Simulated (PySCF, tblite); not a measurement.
# C₄H₁₂PS+: a rotation path, then NMR shifts on frames

How do NMR shifts of C₄H₁₂PS+ (`CSC[PH+](C)C`) change as the atoms move?

Programs: tblite 0.8.0 and PySCF 2.14.0, with density-fitted response routines of our own. Each step states its level of theory. These are calculated values for one molecule in the gas phase, unless marked as measured. Atoms count from 0, in the outputs and in this text.

### 1 The starting structure

18 atoms, charge 1, multiplicity 1; geometry from: GFN2-xTB.

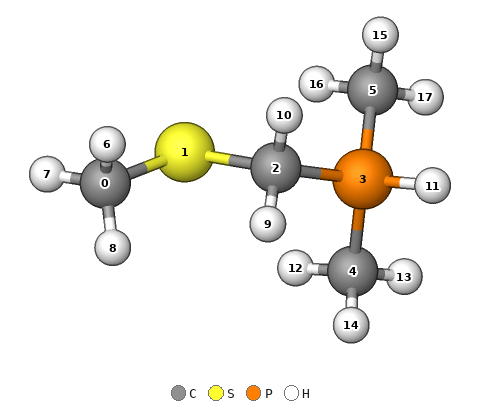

As it starts; carbon grey, sulfur yellow, phosphorus orange, hydrogen white, atoms numbered.

### 2 The rotation path with GFN2-xTB

What the job is given:

```
{"job": {"kind": "neb", "xc": "GFN2-xTB", "basis": "xTB", "atoms": [3, 2, 1, 0], "turn": 120}, "charge": 1, "multiplicity": 1}
C      3.082634     0.177734    -0.035874
S      1.444844    -0.363074    -0.577654
C      0.527730    -0.194619     1.017460
P     -1.229751    -0.054239     0.586599
C     -1.532310     1.470078    -0.320386
C     -1.761150    -1.488411    -0.360353
H      3.436496    -0.470517     0.759840
H      3.730531     0.083810    -0.902107
H      3.042883     1.214897     0.283705
H      0.857764     0.713192     1.528489
H      0.706694    -1.065648     1.653267
H     -1.943329    -0.015590     1.768663
H     -0.920310     1.468603    -1.224400
H     -2.584323     1.530843    -0.599303
H     -1.271803     2.333056     0.292638
H     -1.597797    -2.402712     0.210227
H     -1.177862    -1.532775    -1.282042
H     -2.819701    -1.398311    -0.604704
```

Method: GFN2-xTB climbing-image nudged elastic band, gas phase.

Launch:

```bash
> OMP_NUM_THREADS=1 python probes_run.py task.json out
```

This one command runs all jobs of the session in turn.

The log of the run:

```text
image   E - E0 / eV
  0      -0.0000
  1      -0.0001
  2       0.0001
  3       0.0017
  4       0.0042
  5       0.0069
  6       0.0086
  7       0.0085
  8       0.0049
```

The final band, with the dihedral P3–C2–S1–C0:

```tsv
image	dihedral (°)	energy (eV)	energy (kcal/mol)
0	158	0.000	0.0
1	169	0.000	0.0
2	179	0.000	0.0
3	190	0.002	0.0
4	200	0.004	0.1
5	210	0.007	0.2
6	221	0.009	0.2
7	231	0.009	0.2
8	242	0.005	0.1
```

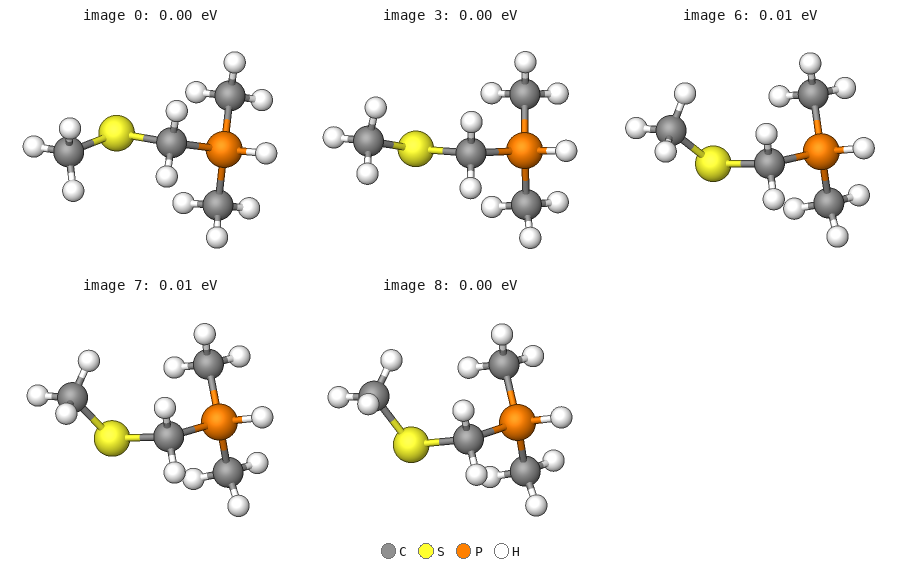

Images along the band.

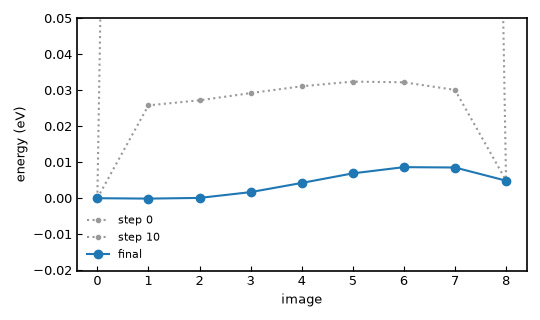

Energy along the band, early and final.

### 3 Shielding tensors: image 0, PBE0/pcSseg-1

What the job is given:

```
{"job": {"kind": "nmr", "xc": "PBE0", "basis": "pcSseg-1", "pop": false}, "charge": 1, "multiplicity": 1}
C      3.082600     0.177700    -0.035900
S      1.444800    -0.363100    -0.577700
C      0.527700    -0.194600     1.017500
P     -1.229800    -0.054200     0.586600
C     -1.532300     1.470100    -0.320400
C     -1.761200    -1.488400    -0.360400
H      3.436500    -0.470500     0.759800
H      3.730500     0.083800    -0.902100
H      3.042900     1.214900     0.283700
H      0.857800     0.713200     1.528500
H      0.706700    -1.065600     1.653300
H     -1.943300    -0.015600     1.768700
H     -0.920300     1.468600    -1.224400
H     -2.584300     1.530800    -0.599300
H     -1.271800     2.333100     0.292600
H     -1.597800    -2.402700     0.210200
H     -1.177900    -1.532800    -1.282000
H     -2.819700    -1.398300    -0.604700
```

Method: GIAO PBE0/pcSseg-1 NMR shielding, non-relativistic, gas phase.

The log of the run:

```text
coarse grid: 15032 points
cycle   1  E = -898.3543973212  dE =  6.756e-01  |g| = 4.116e-01  |ddm| = 3.626e+00
cycle   2  E = -898.3493142873  dE =  5.083e-03  |g| = 4.397e-01  |ddm| = 9.785e-01
cycle   3  E = -898.3988285235  dE = -4.951e-02  |g| = 5.051e-02  |ddm| = 5.135e-01
cycle   4  E = -898.3993115229  dE = -4.830e-04  |g| = 2.625e-02  |ddm| = 6.378e-02
cycle   5  E = -898.3994830013  dE = -1.715e-04  |g| = 4.324e-03  |ddm| = 2.580e-02
cycle   6  E = -898.3994879231  dE = -4.922e-06  |g| = 1.042e-03  |ddm| = 6.140e-03
final grid: 132968 points
cycle   7  E = -898.4384097238  dE = -2.734e-05  |g| = 1.071e-02  |ddm| = 2.887e-02
cycle   8  E = -898.4383977932  dE =  1.193e-05  |g| = 1.278e-02  |ddm| = 1.789e-02
cycle   9  E = -898.4384375853  dE = -3.979e-05  |g| = 7.501e-04  |ddm| = 1.058e-02
cycle  10  E = -898.4384377324  dE = -1.471e-07  |g| = 1.643e-04  |ddm| = 9.144e-04
cycle  11  E = -898.4384377388  dE = -6.357e-09  |g| = 5.094e-05  |ddm| = 1.795e-04
cycle  12  E = -898.4384377394  dE = -6.278e-10  |g| = 1.886e-05  |ddm| = 7.363e-05
converged SCF energy = -898.4384377394

GIAO shielding tensors (ppm)
atom      isotropic    diamagn.    paramagn.     s11        s22        s33       span
  0 C      163.198     251.361     -88.162    143.431    159.391    186.773     43.342
  1 S      554.653    1059.930    -505.277    412.665    462.621    788.673    376.008
  2 C      158.073     260.772    -102.698    141.604    161.681    170.936     29.332
  3 P      340.490     969.901    -629.410    289.331    362.046    370.094     80.763
  4 C      181.875     255.583     -73.709    169.018    180.930    195.677     26.659
  5 C      181.891     255.747     -73.856    170.713    182.098    192.863     22.150
  6 H       28.932      28.834       0.098     23.375     26.654     36.765     13.390
  7 H       28.963      28.190       0.773     23.640     25.312     37.936     14.296
  8 H       29.153      30.050      -0.897     23.287     27.580     36.593     13.306
  9 H       29.117      33.886      -4.769     24.043     28.040     35.270     11.227
 10 H       28.083      32.527      -4.445     22.763     26.297     35.189     12.426
 11 H       25.717      29.455      -3.738     21.941     22.320     32.890     10.949
 12 H       28.733      31.247      -2.514     23.006     28.781     34.411     11.405
 13 H       29.782      28.006       1.777     24.382     26.864     38.102     13.720
 14 H       29.781      29.610       0.171     24.549     26.692     38.102     13.553
 15 H       29.706      29.146       0.561     24.422     26.675     38.022     13.601
 16 H       29.256      31.242      -1.986     23.566     29.387     34.813     11.247
 17 H       29.784      27.756       2.029     24.305     26.733     38.315     14.011
```

Wall time 16 s (1 thread of AMD EPYC 9B45, shared host); peak memory 0.81 GiB.

Shifts follow as δ = σ(reference) − σ, with reference shieldings (ppm) from runs at the same level and on the same kind of geometry: 1H TMS 31.72, 13C TMS 186.9, 31P H3PO4 318.4, 33S CS2 504. The references are single molecules in the gas phase, so shifts against H2O, NH3, PH3, H3PO4 or CFCl3 are not on the usual liquid scales and can be off by tens of ppm. Each atom is listed at this fixed geometry, with no averaging over motion; a spectrum would average atoms that exchange fast.

```tsv
atoms	environment	σ (ppm)	δ (ppm)
C2	sp3 CH2 bonded to P and S	158.1	28.9
C0	methyl carbon bonded to S	163.2	23.7
C4	methyl carbon bonded to P	181.9	5.1
C5	methyl carbon bonded to P	181.9	5.0
H11	hydrogen on a phosphorus bonded to 3 C	25.72	6.00
H10	hydrogen on an sp3 CH2 bonded to P and S	28.08	3.63
H12	hydrogen on a methyl carbon bonded to P	28.73	2.98
H6	hydrogen on a methyl carbon bonded to S	28.93	2.79
H7	hydrogen on a methyl carbon bonded to S	28.96	2.75
H9	hydrogen on an sp3 CH2 bonded to P and S	29.12	2.60
H8	hydrogen on a methyl carbon bonded to S	29.15	2.56
H16	hydrogen on a methyl carbon bonded to P	29.26	2.46
H15	hydrogen on a methyl carbon bonded to P	29.71	2.01
H14	hydrogen on a methyl carbon bonded to P	29.78	1.94
H13	hydrogen on a methyl carbon bonded to P	29.78	1.93
H17	hydrogen on a methyl carbon bonded to P	29.78	1.93
S1	sulfide sulfur	555	-51
P3	phosphorus bonded to 3 C, H	340.5	-22.1
```

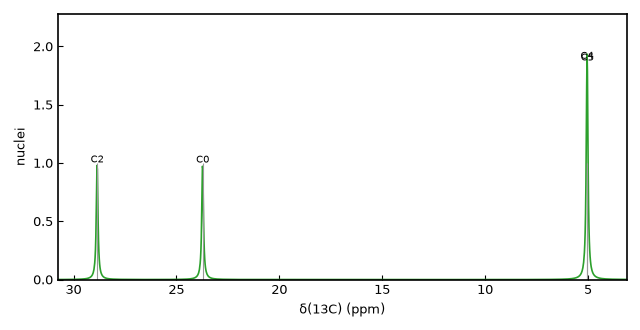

13C lines at the computed shifts, without couplings. Lines are broadened to a width of 0.10 ppm (Lorentzian).

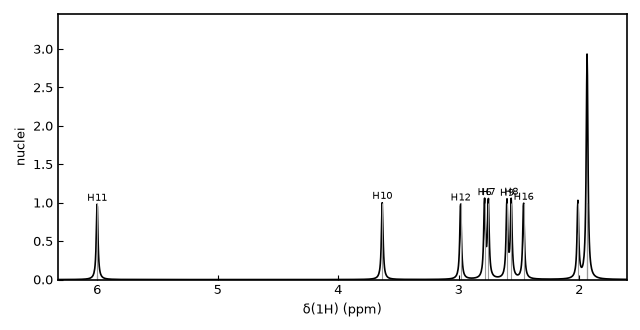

1H lines at the computed shifts, without couplings. Lines are broadened to a width of 0.02 ppm (Lorentzian).

The fields below are evaluated on a grid from the run's orbitals.

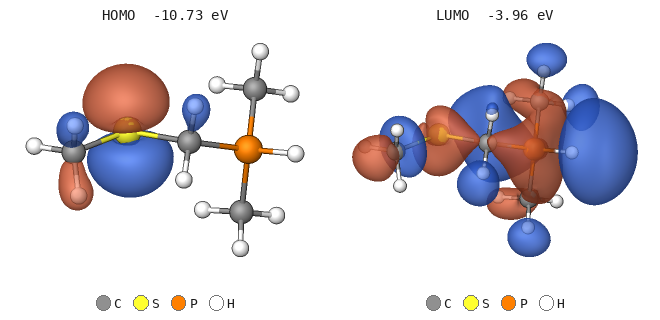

Frontier orbitals at PBE0/pcSseg-1; each surface holds 70 % of the orbital's density, blue and red mark the sign.

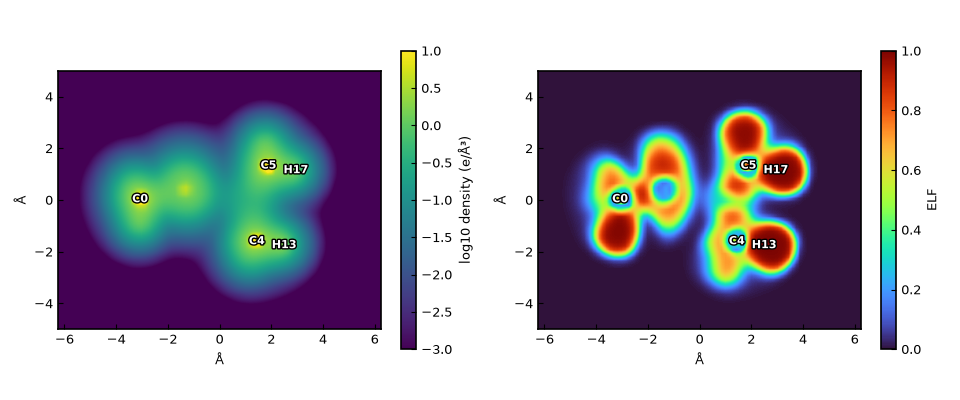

Density (left) and ELF (right) in a plane through or near 5 of the atoms.

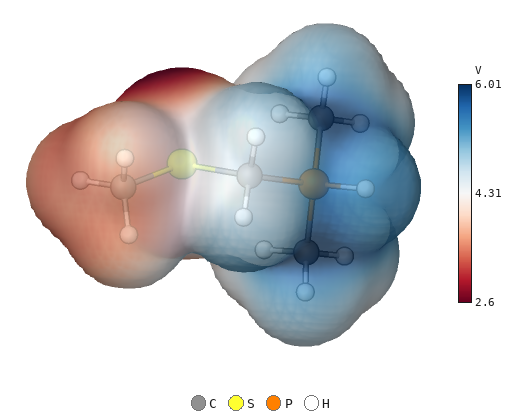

The potential that a unit positive charge feels on the 0.002 e/bohr³ surface, from 2.60 V near S1 to 6.01 V near H11.

### 4 Shielding tensors: image 3, PBE0/pcSseg-1

What the job is given:

```
{"job": {"kind": "nmr", "xc": "PBE0", "basis": "pcSseg-1", "pop": false}, "charge": 1, "multiplicity": 1}
C      3.133500    -0.082900    -0.011900
S      1.443100     0.091300    -0.631800
C      0.533800     0.120500     0.975400
P     -1.232200     0.005300     0.570300
C     -1.760300     1.481100    -0.312900
C     -1.589500    -1.491000    -0.362800
H      3.224100    -1.003000     0.558900
H      3.767100    -0.130900    -0.891500
H      3.394200     0.784600     0.588000
H      0.740000     1.052700     1.509700
H      0.838900    -0.731800     1.588800
H     -1.923700    -0.051500     1.762900
H     -1.149700     1.594100    -1.210900
H     -2.810100     1.388900    -0.593300
H     -1.631200     2.359500     0.320500
H     -1.301200    -2.371300     0.211700
H     -1.028900    -1.470400    -1.298800
H     -2.656600    -1.538900    -0.578300
```

Method: GIAO PBE0/pcSseg-1 NMR shielding, non-relativistic, gas phase.

The log of the run:

```text
coarse grid: 15032 points
cycle   1  E = -898.3545707331  dE =  6.736e-01  |g| = 4.117e-01  |ddm| = 3.626e+00
cycle   2  E = -898.3495003105  dE =  5.070e-03  |g| = 4.402e-01  |ddm| = 9.566e-01
cycle   3  E = -898.3990360189  dE = -4.954e-02  |g| = 5.070e-02  |ddm| = 5.031e-01
cycle   4  E = -898.3995237119  dE = -4.877e-04  |g| = 2.631e-02  |ddm| = 6.159e-02
cycle   5  E = -898.3996958737  dE = -1.722e-04  |g| = 4.292e-03  |ddm| = 2.526e-02
cycle   6  E = -898.3997007159  dE = -4.842e-06  |g| = 1.094e-03  |ddm| = 6.154e-03
final grid: 132968 points
cycle   7  E = -898.4381722723  dE = -2.666e-05  |g| = 1.078e-02  |ddm| = 2.717e-02
cycle   8  E = -898.4381599045  dE =  1.237e-05  |g| = 1.290e-02  |ddm| = 1.812e-02
cycle   9  E = -898.4382004247  dE = -4.052e-05  |g| = 7.777e-04  |ddm| = 1.075e-02
cycle  10  E = -898.4382005837  dE = -1.591e-07  |g| = 1.531e-04  |ddm| = 9.019e-04
cycle  11  E = -898.4382005892  dE = -5.488e-09  |g| = 4.924e-05  |ddm| = 1.704e-04
cycle  12  E = -898.4382005898  dE = -5.891e-10  |g| = 1.844e-05  |ddm| = 6.318e-05
converged SCF energy = -898.4382005898

GIAO shielding tensors (ppm)
atom      isotropic    diamagn.    paramagn.     s11        s22        s33       span
  0 C      163.255     251.228     -87.973    145.510    157.495    186.761     41.251
  1 S      549.970    1060.096    -510.127    419.706    447.874    782.329    362.622
  2 C      157.991     260.985    -102.994    142.418    161.982    169.574     27.157
  3 P      339.275     969.898    -630.622    286.762    362.871    368.193     81.432
  4 C      181.231     255.489     -74.258    169.037    181.553    193.102     24.065
  5 C      181.491     255.441     -73.951    169.780    181.255    193.437     23.656
  6 H       29.101      29.592      -0.490     23.420     27.216     36.668     13.249
  7 H       28.923      28.193       0.730     23.579     25.360     37.829     14.250
  8 H       28.894      29.030      -0.136     23.248     26.716     36.719     13.471
  9 H       28.365      33.143      -4.778     23.371     26.605     35.119     11.747
 10 H       28.819      33.548      -4.729     23.755     27.381     35.322     11.566
 11 H       25.743      29.569      -3.825     22.083     22.315     32.832     10.749
 12 H       29.093      31.171      -2.078     23.323     29.154     34.801     11.478
 13 H       29.753      27.774       1.978     24.284     26.841     38.133     13.849
 14 H       29.686      29.067       0.619     24.498     26.564     37.996     13.497
 15 H       29.731      29.543       0.188     24.489     26.741     37.963     13.474
 16 H       28.869      31.159      -2.290     23.152     28.886     34.569     11.417
 17 H       29.786      27.839       1.947     24.394     26.801     38.163     13.770
```

Run time: 12 s. Hardware: 1 thread of AMD EPYC 9B45, shared host; peak memory 0.83 GiB.

Key values: δ C2 28.9, C0 23.7, C4 5.7, C5 5.4, H11 5.97, H9 3.35 ppm.

[end of part 1 of 2]
